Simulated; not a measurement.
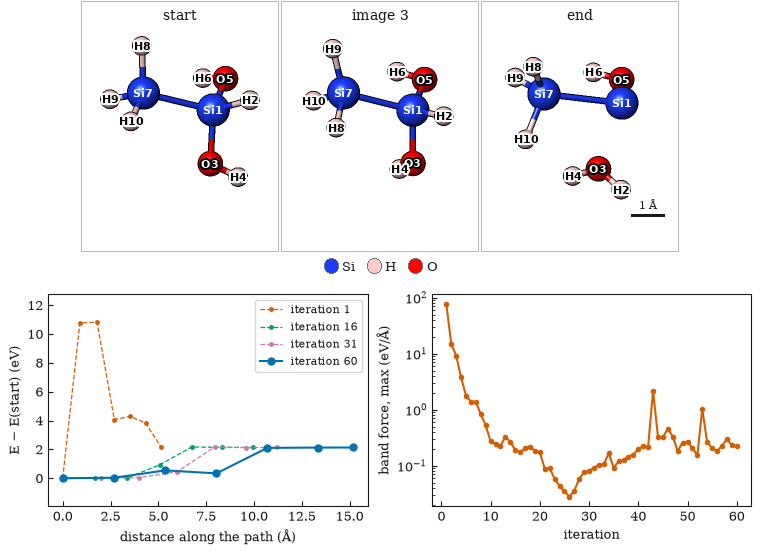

A nudged-elastic-band calculation for Si$_{2}$H$_{6}$O$_{2}$. Images are numbered from 0 (start) to 6 (end). The plot follows the band through its iterations. Style: ball-and-stick. Shown from a free direction.

Method: RKS PBE-D4/def2-SVP. Run with 5 movable images; climbing image; force threshold 0.03 eV/Å; iteration limit 60; starting path through a guess of the saddle point.

Judge this run.

The result isn't final. The band hadn't converged when the run stopped after 60 iterations. The largest component of the band force went from 78 to 0.22 eV/Å. The first iteration put the highest image at 10.82 eV. Relative to the start the highest point is image 6 at +2.13 eV and the end lies at +2.13 eV, but the profile dips to +0.34 eV at image 3 on the way, so there may be an intermediate minimum, or an end is no minimum.

The run took 6.8 min on 2 threads of Arm Neoverse V1, with other jobs on the host, peak memory 0.13 GiB.
